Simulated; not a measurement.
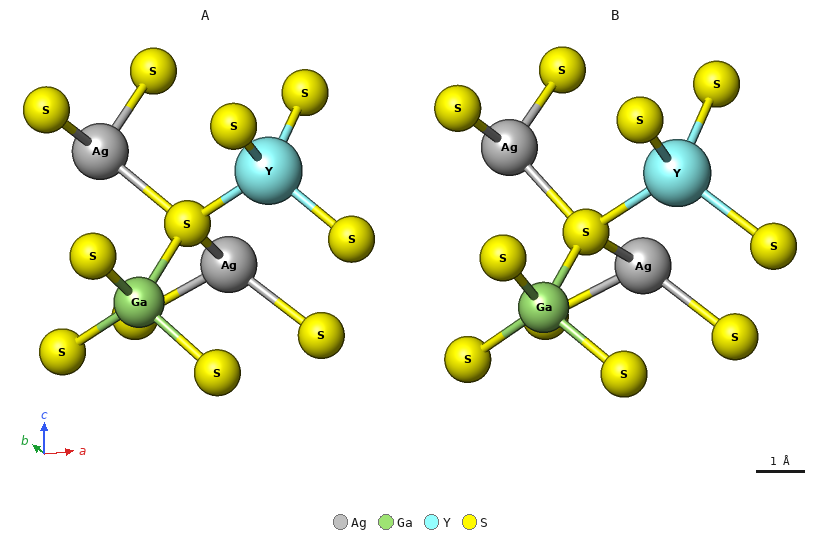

Two geometries of a defect cell of composition Ag₁₆Ga₁₅YS₃₂, drawn at one scale. One is the start of a relaxation, the other its converged end. Style: ball-and-stick. Shown: the atoms within 4.2 Å of the atom that moves most (axes of the cell of the calculation (origin shifted)), slightly off an axis.

All numbers below come from an electronic-structure code, DFT, PBEsol, PAW, plane waves. Set-up: plane-wave cutoff 420 eV; k-point mesh 1 × 1 × 1; mesh shifted by (0.25, 0.25, 0.25); no spin polarisation; atoms relaxed in a fixed cell; force threshold 0.03 eV/Å; at most 80 steps.

Q: Which one is relaxed?

A: Structure B is the relaxed one. The atom that moves furthest is an S atom (0.31 Å along [−2 1 −2]). By element the largest moves are S 0.31 Å, Ag 0.20 Å, Ga 0.19 Å, Y 0.06 Å. The lattice vectors keep their values. Near-neighbour distances that change, for instance: S–Y 2.273 → 2.567 Å, S–Y 2.290 → 2.562 Å, Ga–S 2.343 → 2.251 Å, Ag–S 2.503 → 2.542 Å. Bond angles that change, for instance: Ag–S–Y 108.6° → 99.4°, Ag–S–Y 113.2° → 105.4°, Ag–S–Ga 106.5° → 114.2°. After 5 geometry steps the energy has fallen by 2.537 eV per cell of the calculation. Largest force component: 3.1 eV/Å at the start, 0.0096 eV/Å at the end.

Timing: the PBEsol relaxation behind this (64 atoms in its input) needed 5.3 s of wall time on one NVIDIA GB200 GPU, with 8 threads of Arm Neoverse V2. Command: `dft run in.yaml --threads 8 --pin off --max-ram 118750MiB --runs-dir r --events-out ev --progress --plain --backend cuda --devices 0, --max-vram 170GiB`. The host was shared, and the program was a development build.
